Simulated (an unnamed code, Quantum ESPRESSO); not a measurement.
# Mode couplings of Pt (Fm-3m) in a second program, part 3 of 4

Each step names its level of theory.

So far, highest frequency, solved or plainly interpolated (cm⁻¹): step 4 (second program, linear response: Fermi–Dirac smearing of …) 158. The relaxed cell has a = 3.971 Å (conventional setting).

## Step 5: Matrix elements on the k mesh: PseudoDojo files, cutoff 1142.88 eV, Fermi–Dirac smearing of 0.1 eV

The exported deformation potentials allow the same Gaussian double-delta sums that other programs print.

This step: DFT PBE, scalar-relativistic, plane waves, PseudoDojo norm-conserving pseudopotentials (unnamed code).

File input.yaml:

```yaml
crystal:
  lattice:
    - [0.0, 1.9854265035, 1.9854265035]
    - [1.9854265035, 0.0, 1.9854265035]
    - [1.9854265035, 1.9854265035, 0.0]
  atoms:
    - { symbol: Pt, position: [0.0, 0.0, 0.0] }
kpoints:
  mp_grid: { grid: [10, 10, 10] }
hamiltonian:
  xc: pbe
  pseudopotentials: { kind: nc, accuracy: standard }
scf:
  occupations: { method: fermi_dirac, width: 0.1 }
  n_extra_bands: 10
output:
  eigenvalues: true
basis:
  ecutwfc: 1142.878
phonons:
  method: dfpt
  qmesh: [2, 2, 2]
  temperatures: { t_max: 1000, t_step: 50 }
  qpath:
    path:
      - [[0.0, 0.0, 0.0], [0.5, 0.0, 0.5], [0.625, 0.25, 0.625]]
      - [[0.375, 0.375, 0.75], [0.0, 0.0, 0.0], [0.5, 0.5, 0.5], [0.5, 0.25, 0.75], [0.5, 0.0, 0.5]]
    npoints: 10
  electron_phonon_deformation_potentials: { window_half_width: 2.5 }
```

Started as:

```
dft run input.yaml --threads 4 --pin off --max-ram 8192MiB --backend cpu --events-out ev --progress --plain --runs-dir out
```

Numbers of over 12 decimals in the logs are rounded to 6 here.

Log:

```text
Warning: basis.ecutwfc = 1142.878 eV is below the records' recommended 1142.878222 eV, and the density's cutoff is lower with it unless basis.ecutrho_ratio is high enough to keep the records' density cutoff: compare with a run at a higher cutoff
[...]
Crystal: 1 atoms, lattice volume = 15.653 Å³
Basis set: ecut = 1142.878 eV, 1363 PW (Γ), exchange–correlation on 64×64×64 points (8 copies of the dense FFT grid, shifted against one another)
Bands: 19, of which v1, the nominal top of the filled ones, is band 9 counted from 1 (8 counted from 0)
Symmetry: 48 space group operations
k-points: 47 of 1000
[...]
SCF iter   1: F=—  HF=-3553.954937 eV  |F-HF|=—  |Δ(HF+E_count)|=         —  Δρ=8.86e-2  dr2=1.10e0  ethr=3.10e-3  ⟨swp⟩=4.9  Hψ=4525  notcnv=0  defer=122
[...]
SCF iter   7: F=-3553.613668 eV  HF=-3553.613668 eV  |F-HF|=0.00e0  |Δ(HF+E_count)|=  2.16e-10  Δρ=2.43e-7  dr2=3.39e-12  ethr=1.00e-12  ⟨swp⟩=12.1  Hψ=5535  notcnv=0
SCF 1 converged in 7 iterations: F = -3553.613668 eV  dr2 = 3.39e-12
NSCF: frozen V_eff on 47 k-points
WARN: eigensolver did not converge in 6 slots of this pass, the one above among them; of largest residual over every band (k=19): 1 band(s) unlocked (lowest unlocked band 18, counted from 0; max residual 7.92e-4 eV among the unlocked bands, 7.92e-4 eV over every band); of lowest unlocked band (k=5): band 18
[...]
DFPT response loops at q = (0, 0, 0) (fractional): preconditioner auto → Kerker (q_TF=auto, 2.793 Å⁻¹) (partly filled bands, converged f_vac=0.000); β = 1.00, the filter's whole step (`scf.mixing.beta` (0.50) is not read by the response loops under this deck's `scf.mixing.preconditioner`; to damp them name `kerker` or `kerker_dos`, under which they read `scf.mixing.beta`, and type it under 1.00, their step now; both keys bind the ground state too); Anderson in place of MSR1; while a model of the screening serves, it and β = 1 on shorter waves in the place of filter and β
[...]
SCF converged after 7 iterations
Free energy (F): -3553.613668 eV
[...]
Internal energy: -3553.554706 eV  (E = F + TS)
E sigma→0 (E₀):  -3553.584187 eV
Entropy (-TS):   -0.058962 eV (-58.962 meV/atom)
Fermi energy:    22.460197 eV
[...]
--- Band table (eV; the first three rows and the last of 47) ---
  k-point 0: bands = [... 5 lower, 18.8652, 18.8652, 18.8652, 20.8966, 20.8966, 37.1463, 41.8813, 41.8813, ... 6 higher]
  k-point 1: bands = [... 5 lower, 18.7092, 19.0077, 19.0077, 20.8260, 20.8260, 37.7006, 40.1284, 42.4469, ... 6 higher]
  k-point 2: bands = [... 5 lower, 18.4736, 19.2267, 19.2267, 20.8584, 20.8584, 37.1572, 38.7231, 43.9257, ... 6 higher]
  k-point 46: bands = [... 5 lower, 17.4480, 18.9723, 20.8001, 22.8976, 29.2320, 29.3860, 31.6623, 34.1492, ... 6 higher]
--- Phonons (Γ-DFPT): 1 representative perturbation + reference (Σ response iterations 2) ---
  ASR residual: 2.502e-5 → 0.000e0 eV/Å²; symmetrization residual: 6.776e-21 eV/Å²
  ASR residual per site (eV/Å²): 2.50e-5
  Γ frequencies (cm⁻¹): 0.00 0.00 0.00
--- Phonons (arbitrary-q DFPT): 3 irreducible q on the 2×2×2 mesh ---
  q = [0.0000, 0.0000, 0.0000] (star 1, of the zone-centre solve; hermiticity 3.66e-24, symmetrization 8.12e-16): -0.00 -0.00 0.00
  q = [0.0000, 0.0000, -0.5000] (star 4, 1 solved perturbation in 226 linear systems a pass and spin channel, the states on 116 of 1000 k-point pairs; hermiticity 1.98e-14, symmetrization 4.22e-13): 85.46 85.46 183.07
  q = [0.0000, -0.5000, -0.5000] (star 3, 2 solved perturbations in 204 linear systems a pass and spin channel, the states on 102 of 1000 k-point pairs; hermiticity 3.88e-14, symmetrization 1.33e-13): 117.24 117.24 176.30
  sum rule: each row above includes the acoustic sum rule's correction from the zone centre's row sums; it moved no ω² by more than (0.19 cm⁻¹)²
  mesh force constants: q→R imaginary residual 0.00e0; ASR residual 2.502e-5 → 0.000e0 eV/Å²; symmetrization residual 5.329e-15 eV/Å²
  interpolated dispersion: 62 rows × 3 modes
  density of states and harmonic sums: on the 28×28×28 q-mesh, interpolated from the force constants of a 2×2×2 supercell (no non-analytic term)
  largest difference from the sums on the solved wave vectors: F 7.23e-2 eV, S 1.05e-4 and C_V 3.23e-5 eV/K
  zero-point energy: 0.022100 eV/cell   skipped modes (ω ≤ 0): 3   left out of the sums: 4.56e-5 of the cell's modes: C_V's classical limit lies that fraction below 3 k_B per atom; for a crystal, a wire or a layer, F and S can be off by more, and a phonons.interpolated_qmesh denser along its periods is the remedy for the sampling
Electron–phonon deformation potentials of 2 wavevectors written to <dir>
```

Elapsed: 14 s, on 4 threads of Intel Xeon 6975P-C (Granite Rapids), shared host; peak memory 1.4 GiB; 46 s of CPU time.

The column dr2 measures how far the density is from self-consistency, as an energy; F and HF (Harris–Foulkes) agree once it is small.

Numbers from this step:

* zero point energy: 0.02210 eV/cell
* share of imaginary modes in the plain interpolation between solved wavevectors: 0
* highest frequency, solved or plainly interpolated: 183.1 cm⁻¹
* Debye temperature (second moment): 230 K

Allen's double-delta sum on the run's k mesh, delta = exp(-(x/sigma)^2)/(sigma sqrt(pi)); at the zone centre the sum is no linewidth. Double-delta sums:

```csv
q1,q2,q3,star,mode,omega (meV),"lambda_q, sigma 0.05 eV","lambda_q, sigma 0.1 eV","lambda_q, sigma 0.2 eV","lambda_q, sigma 0.3 eV","lambda_q, sigma 0.4 eV",half width at sigma 0.2 (meV),<D²> at sigma 0.2 ((eV/Å)²),nesting at sigma 0.2 (1/eV²)
0,0,-0.5,4,1,10.6,0.0161,0.03281,0.06871,0.08833,0.09848,0.0222,0.4157,0.7932
0,0,-0.5,4,2,10.6,0.0161,0.03281,0.06871,0.08833,0.09848,0.0222,0.4157,0.7932
0,0,-0.5,4,3,22.7,3.60e-6,0.003663,0.01693,0.02212,0.02374,0.0251,0.4702,0.7932
0,-0.5,-0.5,3,1,14.54,0.01068,0.1039,0.1756,0.1733,0.1554,0.1068,1.267,1.252
0,-0.5,-0.5,3,2,14.54,0.01068,0.1039,0.1756,0.1733,0.1554,0.1068,1.267,1.252
0,-0.5,-0.5,3,3,21.86,0.0117,0.05773,0.07218,0.06757,0.06308,0.09924,1.177,1.252
```

Mean over the q mesh without its centre; few wavevectors enter, so none of the widths can be taken as converged. The coupling constant λ, lambda by Gaussian width:

```
Gaussian width (eV)  coupling constant λ, lambda
              0.050                       0.0326
              0.100                        0.153
              0.200                        0.270
              0.300                        0.291
              0.400                        0.286
```

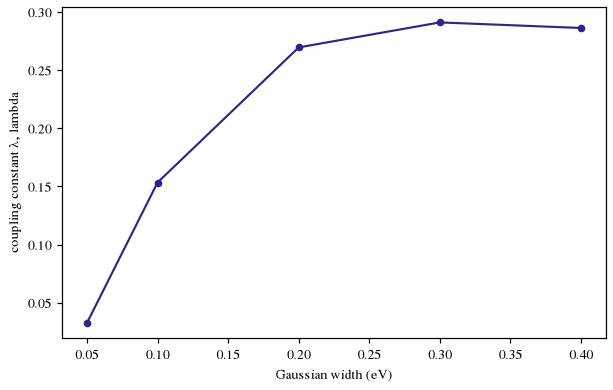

Coupling constant λ, lambda, plotted against Gaussian width.

Among the solved wavevectors the lowest mode, translations apart, is 85.5 cm⁻¹, so these are real on this k mesh.

## Step 6: Second program, ground state

ph.x needs a tightly converged ground state on the same k mesh; the cell is that of the step before.

This step: DFT PBE, scalar-relativistic, plane waves, PseudoDojo norm-conserving pseudopotentials (Quantum ESPRESSO 7.5).

File pw.in:

```
 &control
    calculation='scf',
    prefix='x',
    outdir='./tmp',
    pseudo_dir='./pseudo',
    tprnfor=.true.,
    tstress=.true.,
 /
 &system
    ibrav=0,
    nat=1,
    ntyp=1,
    ecutwfc=84.0,
    ecutrho=336.0,
    occupations='smearing',
    smearing='fd',
    degauss=0.00734986,
    nbnd=16,
 /
 &electrons
    conv_thr=1.0d-11,
    mixing_beta=0.5,
 /
ATOMIC_SPECIES
 Pt    195.0840  Pt.upf
CELL_PARAMETERS angstrom
     0.000000000    1.985426503    1.985426503
     1.985426503    0.000000000    1.985426503
     1.985426503    1.985426503    0.000000000
ATOMIC_POSITIONS crystal
 Pt     0.000000000   0.000000000   0.000000000
K_POINTS automatic
 10 10 10 0 0 0
```

Started as:

```
OMP_NUM_THREADS=1 mpirun -n 4 pw.x -nk 4 -in pw.in > pw.x.log
```

Log:

```text
[banner, memory and clock lines left out]
Program PWSCF v.7.5

     Message from routine setup:
     using ibrav=0 with symmetry is DISCOURAGED, use correct ibrav instead

     G-vector sticks info

     bravais-lattice index     =            0
     lattice parameter (alat)  =       5.3060  a.u.
     unit-cell volume          =     105.6302 (a.u.)^3
     number of atoms/cell      =            1
     number of atomic types    =            1
     number of electrons       =        18.00
     number of Kohn-Sham states=           16
     kinetic-energy cutoff     =      84.0000  Ry
     charge density cutoff     =     336.0000  Ry
     scf convergence threshold =      1.0E-11
     mixing beta               =       0.5000
     number of iterations used =            8  plain     mixing
     Exchange-correlation= PBE
                           (   1   4   3   4   0   0   0)

     celldm(1)=   5.306005  celldm(2)=   0.000000  celldm(3)=   0.000000
     celldm(4)=   0.000000  celldm(5)=   0.000000  celldm(6)=   0.000000

     crystal axes: (cart. coord. in units of alat)
               a(1) = (   0.000000   0.707107   0.707107 )
               a(2) = (   0.707107   0.000000   0.707107 )
               a(3) = (   0.707107   0.707107   0.000000 )

     reciprocal axes: (cart. coord. in units 2 pi/alat)
               b(1) = ( -0.707107  0.707107  0.707107 )
               b(2) = (  0.707107 -0.707107  0.707107 )
               b(3) = (  0.707107  0.707107 -0.707107 )

     PseudoPot. # 1 for Pt read from file:
     ./pseudo/Pt.upf
     Pseudo is Norm-conserving + core correction, Zval = 18.0
     Using radial grid of 1374 points,  8 beta functions with:
                l(1) =   0
                l(2) =   0
                l(3) =   1
                l(4) =   1
                l(5) =   2
                l(6) =   2
                l(7) =   3
                l(8) =   3

     atomic species   valence    mass     pseudopotential
     Pt               18.00   195.08400     Pt( 1.00)

     48 Sym. Ops., with inversion, found

   Cartesian axes

     site n.     atom                  positions (alat units)
         1        Pt     tau(   1) = (   0.0000000   0.0000000   0.0000000  )

     number of k points=    47  Fermi-Dirac smearing, width (Ry)=  0.0073
                       cart. coord. in units 2pi/alat
        k(    1) = (   0.0000000   0.0000000   0.0000000), wk =   0.0020000
        k(    2) = (   0.0707107   0.0707107  -0.0707107), wk =   0.0160000
        k(    3) = (   0.1414214   0.1414214  -0.1414214), wk =   0.0160000
        k(    4) = (   0.2121320   0.2121320  -0.2121320), wk =   0.0160000
        k(    5) = (   0.2828427   0.2828427  -0.2828427), wk =   0.0160000
        k(    6) = (  -0.3535534  -0.3535534   0.3535534), wk =   0.0080000
        k(    7) = (   0.1414214  -0.0000000   0.0000000), wk =   0.0120000
        k(    8) = (   0.2121320   0.0707107  -0.0707107), wk =   0.0480000
        k(    9) = (   0.2828427   0.1414214  -0.1414214), wk =   0.0480000
        k(   10) = (   0.3535534   0.2121320  -0.2121320), wk =   0.0480000
        k(   11) = (  -0.2828427  -0.4242641   0.4242641), wk =   0.0480000
        k(   12) = (  -0.2121320  -0.3535534   0.3535534), wk =   0.0480000
        k(   13) = (  -0.1414214  -0.2828427   0.2828427), wk =   0.0480000
        k(   14) = (  -0.0707107  -0.2121320   0.2121320), wk =   0.0480000
        k(   15) = (   0.0000000  -0.1414214   0.1414214), wk =   0.0240000
        k(   16) = (   0.2828427  -0.0000000   0.0000000), wk =   0.0120000
[...]
k(   40) = (   0.0000000  -0.2828427   0.4242641), wk =   0.0480000
        k(   41) = (  -0.1414214  -0.5656854   0.7071068), wk =   0.0480000
        k(   42) = (  -0.0707107  -0.4949747   0.6363961), wk =   0.0960000
        k(   43) = (  -0.0000000  -0.4242641   0.5656854), wk =   0.0480000
        k(   44) = (  -0.7071068   0.1414214   0.0000000), wk =   0.0240000
        k(   45) = (  -0.1414214  -0.4242641   0.7071068), wk =   0.0480000
        k(   46) = (  -0.0707107  -0.3535534   0.6363961), wk =   0.0480000
        k(   47) = (  -0.7071068   0.2828427   0.0000000), wk =   0.0240000

     Dense  grid:    10969 G-vectors     FFT dimensions: (  32,  32,  32)

     Initial potential from superposition of free atoms

     starting charge      17.9998, renormalised to      18.0000
     Starting wfcs are   10 randomized atomic wfcs +    6 random wfcs

     Self-consistent Calculation

     iteration #  1     ecut=    84.00 Ry     beta= 0.50
     Davidson diagonalization with overlap
     ethr =  1.00E-02,  avg # of iterations =  5.1

     Threshold (ethr) on eigenvalues was too large:
     Diagonalizing with lowered threshold

     Davidson diagonalization with overlap
     ethr =  4.54E-04,  avg # of iterations =  1.3

     total energy              =    -261.16739199 Ry
     estimated scf accuracy    <       0.08074919 Ry

     iteration #  2     ecut=    84.00 Ry     beta= 0.50
     Davidson diagonalization with overlap
     ethr =  4.49E-04,  avg # of iterations =  2.0

     total energy              =    -261.18523757 Ry
     estimated scf accuracy    <       0.00307539 Ry

     iteration #  3     ecut=    84.00 Ry     beta= 0.50
     Davidson diagonalization with overlap
     ethr =  1.71E-05,  avg # of iterations =  3.1

     total energy              =    -261.18567338 Ry
     estimated scf accuracy    <       0.00044156 Ry

     iteration #  4     ecut=    84.00 Ry     beta= 0.50
     Davidson diagonalization with overlap
     ethr =  2.45E-06,  avg # of iterations =  2.1

     total energy              =    -261.18570303 Ry
     estimated scf accuracy    <       0.00000457 Ry

     iteration #  5     ecut=    84.00 Ry     beta= 0.50
     Davidson diagonalization with overlap
     ethr =  2.54E-08,  avg # of iterations =  2.0

     total energy              =    -261.18570431 Ry
     estimated scf accuracy    <       0.00000068 Ry

     iteration #  6     ecut=    84.00 Ry     beta= 0.50
     Davidson diagonalization with overlap
     ethr =  3.75E-09,  avg # of iterations =  1.2

     total energy              =    -261.18570433 Ry
     estimated scf accuracy    <          9.7E-09 Ry

     iteration #  7     ecut=    84.00 Ry     beta= 0.50
     Davidson diagonalization with overlap
     ethr =  5.40E-11,  avg # of iterations =  2.3

     total energy              =    -261.18570434 Ry
     estimated scf accuracy    <          4.5E-09 Ry

     iteration #  8     ecut=    84.00 Ry     beta= 0.50
     Davidson diagonalization with overlap
     ethr =  2.49E-11,  avg # of iterations =  2.0

     total energy              =    -261.18570434 Ry
     estimated scf accuracy    <          1.0E-11 Ry

     iteration #  9     ecut=    84.00 Ry     beta= 0.50
     Davidson diagonalization with overlap
     ethr =  1.00E-13,  avg # of iterations =  2.9

     End of self-consistent calculation

          k = 0.0000 0.0000 0.0000 (  1363 PWs)   bands (ev):

   -76.0741 -30.0098 -30.0098 -30.0098  12.6098  18.8653  18.8653  18.8653
    20.8967  20.8967  37.1464  41.8814  41.8814  41.8814  47.0798  53.4763

          k = 0.0707 0.0707-0.0707 (  1390 PWs)   bands (ev):

   -76.0715 -30.0497 -30.0156 -30.0156  12.9937  18.7093  19.0078  19.0078
    20.8261  20.8261  37.7007  40.1286  42.4470  42.4470  48.4960  50.7526

          k = 0.1414 0.1414-0.1414 (  1381 PWs)   bands (ev):

   -76.0647 -30.1534 -30.0307 -30.0307  14.0128  18.4737  19.2268  19.2268
    20.8585  20.8585  37.1573  38.7232  43.9258  43.9258  45.9859  48.2448

          k = 0.2121 0.2121-0.2121 (  1366 PWs)   bands (ev):

   -76.0562 -30.2799 -30.0493 -30.0493  15.0809  18.8961  19.1320  19.1320
    21.4051  21.4051  33.7178  38.2326  44.1172  44.1172  46.2424  46.9953

          k = 0.2828 0.2828-0.2828 (  1389 PWs)   bands (ev):

   -76.0494 -30.3809 -30.0644 -30.0644  15.4541  18.9058  18.9058  20.6323
    22.1372  22.1372  30.0639  37.1213  41.9974  41.9974  48.9740  48.9742

          k =-0.3536-0.3536 0.3536 (  1380 PWs)   bands (ev):

   -76.0468 -30.4192 -30.0701 -30.0701  15.4788  18.8073  18.8073  22.0911
    22.4709  22.4709  27.9911  36.7038  41.1314  41.1314  50.0110  50.0111

          k = 0.1414-0.0000 0.0000 (  1387 PWs)   bands (ev):

   -76.0706 -30.0485 -30.0247 -30.0247  13.1234  18.5453  19.1275  19.1275
    20.5444  21.0293  37.9163  40.7503  41.8668  41.8668  49.8445  50.2709

          k = 0.2121 0.0707-0.0707 (  1368 PWs)   bands (ev):

   -76.0652 -30.1255 -30.0426 -30.0361  13.9479  18.2290  19.3653  19.4149
    20.3537  21.1806  38.4345  38.9755  42.0157  42.9412  46.8378  48.4207

          k = 0.2828 0.1414-0.1414 (  1372 PWs)   bands (ev):

[...]
k = 0.3536 0.2121-0.2121 (  1379 PWs)   bands (ev):

[...]
k =-0.2828-0.4243 0.4243 (  1371 PWs)   bands (ev):

[...]
k =-0.2121-0.3536 0.3536 (  1383 PWs)   bands (ev):

[...]
k =-0.1414-0.2828 0.2828 (  1380 PWs)   bands (ev):

[...]
k =-0.0707-0.2121 0.2121 (  1373 PWs)   bands (ev):

[...]
k = 0.0000-0.1414 0.1414 (  1375 PWs)   bands (ev):

[...]
k = 0.2828-0.0000 0.0000 (  1375 PWs)   bands (ev):

[...]
k = 0.3536 0.0707-0.0707 (  1364 PWs)   bands (ev):

[...]
k = 0.4243 0.1414-0.1414 (  1364 PWs)   bands (ev):

[...]
k =-0.2121-0.4950 0.4950 (  1372 PWs)   bands (ev):

[...]
k =-0.1414-0.4243 0.4243 (  1382 PWs)   bands (ev):

[...]
k =-0.0707-0.3536 0.3536 (  1369 PWs)   bands (ev):

[...]
k = 0.0000-0.2828 0.2828 (  1372 PWs)   bands (ev):

[...]
k = 0.4243 0.0000-0.0000 (  1363 PWs)   bands (ev):

[...]
k = 0.4950 0.0707-0.0707 (  1371 PWs)   bands (ev):

[...]
k =-0.1414-0.5657 0.5657 (  1373 PWs)   bands (ev):

[...]
k =-0.0707-0.4950 0.4950 (  1375 PWs)   bands (ev):

[...]
k =-0.0000-0.4243 0.4243 (  1376 PWs)   bands (ev):

[...]
k = 0.5657-0.0000 0.0000 (  1359 PWs)   bands (ev):

[...]
k =-0.0707-0.6364 0.6364 (  1365 PWs)   bands (ev):

[...]
k = 0.0000-0.5657 0.5657 (  1374 PWs)   bands (ev):

[...]
k =-0.7071 0.0000 0.0000 (  1362 PWs)   bands (ev):

[...]
k = 0.2828 0.1414 0.0000 (  1365 PWs)   bands (ev):

[...]
k = 0.3536 0.2121-0.0707 (  1373 PWs)   bands (ev):

[...]
k =-0.2828-0.4243 0.5657 (  1381 PWs)   bands (ev):

[...]
k =-0.2121-0.3536 0.4950 (  1382 PWs)   bands (ev):

[...]
k = 0.4243 0.1414-0.0000 (  1373 PWs)   bands (ev):

[...]
k =-0.2121-0.4950 0.6364 (  1375 PWs)   bands (ev):

[...]
k =-0.1414-0.4243 0.5657 (  1377 PWs)   bands (ev):

[...]
k =-0.0707-0.3536 0.4950 (  1371 PWs)   bands (ev):

[...]
k = 0.0000-0.2828 0.4243 (  1376 PWs)   bands (ev):

[...]
k =-0.1414-0.5657 0.7071 (  1359 PWs)   bands (ev):

[...]
k =-0.0707-0.4950 0.6364 (  1372 PWs)   bands (ev):

[...]
k =-0.0000-0.4243 0.5657 (  1374 PWs)   bands (ev):

[...]
k =-0.7071 0.1414 0.0000 (  1368 PWs)   bands (ev):

   -76.0377 -30.3763 -30.1877 -30.1661  16.1142  16.5061  20.9958  21.9047
    22.8958  26.4537  30.1423  33.2161  34.0042  43.7964  45.1076  49.8199

          k =-0.1414-0.4243 0.7071 (  1372 PWs)   bands (ev):

   -76.0400 -30.3221 -30.2291 -30.1384  17.1902  17.5508  18.3757  20.9411
    22.2729  26.3866  31.4039  32.7015  35.9599  44.8362  45.5086  50.5613

          k =-0.0707-0.3536 0.6364 (  1376 PWs)   bands (ev):

   -76.0386 -30.3038 -30.2624 -30.1503  17.2458  17.8252  18.3099  20.6015
    22.5882  28.2667  29.5287  32.4944  35.1128  44.6731  46.7859  50.8649

          k =-0.7071 0.2828 0.0000 (  1384 PWs)   bands (ev):

   -76.0377 -30.3184 -30.2464 -30.1676  16.9132  17.4481  18.9724  20.8002
    22.8977  29.2321  29.3861  31.6624  34.1493  45.7500  47.5949  47.7088

     the Fermi energy is    22.4603 ev

!    total energy              =    -261.18570434 Ry
     estimated scf accuracy    <          1.1E-12 Ry
     smearing contrib. (-TS)   =      -0.00433360 Ry
     internal energy E=F+TS    =    -261.18137074 Ry

     The total energy is F=E-TS. E is the sum of the following terms:
     one-electron contribution =     -54.91517291 Ry
     hartree contribution      =      39.23932436 Ry
     xc contribution           =     -47.54043387 Ry
     ewald contribution        =    -197.96508832 Ry

     convergence has been achieved in   9 iterations

     Forces acting on atoms (cartesian axes, Ry/au):

     atom    1 type  1   force =     0.00000000    0.00000000    0.00000000

     Total force =     0.000000     Total SCF correction =     0.000000

     Computing stress (Cartesian axis) and pressure

          total   stress  (Ry/bohr**3)                   (kbar)     P=       -0.90
  -0.00000615  -0.00000000   0.00000000           -0.90       -0.00        0.00
  -0.00000000  -0.00000615  -0.00000000           -0.00       -0.90       -0.00
   0.00000000  -0.00000000  -0.00000615            0.00       -0.00       -0.90

     XML data file, charge density, pseudopotentials, collected wavefunctions
```

Numbers from this step:

| Quantity | Value |
| --- | --- |
| pressure | -0.09000 GPa |

With these potentials, mesh and smearing the cell is at -0.090 GPa.

[end of part 3 of 4]

[Logs are printed without paths, hosts, clocks, repeated set-up lines and the standing remarks that a program may print on its own settings, such as how far it seeks lower states.]

[Hosts, paths, dates, database ids (printed as entryN), source tags and the programs' standing remarks are cut or masked in the printed files.]
